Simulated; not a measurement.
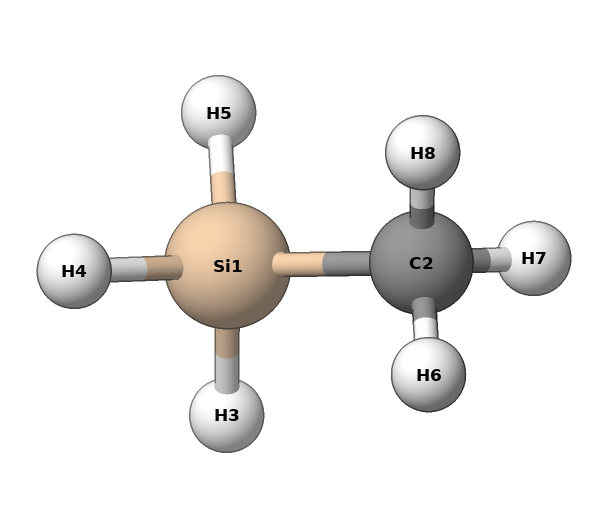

The geometry was computed by an optimisation with PBE0-D4/def2-TZVP.

What are the angles C2–Si1–H3, H3–Si1–H4, Si1–C2–H6, H6–C2–H7?

```csv
angle,degrees
C2–Si1–H3,110.6
H3–Si1–H4,108.2
Si1–C2–H6,110.9
H6–C2–H7,108.1
```

Cost: the PBE0-D4/def2-TZVP relaxation behind this (8 atoms in its input) took 2.5 s (wall time) on 4 threads (processor not recorded). The program was a development build.
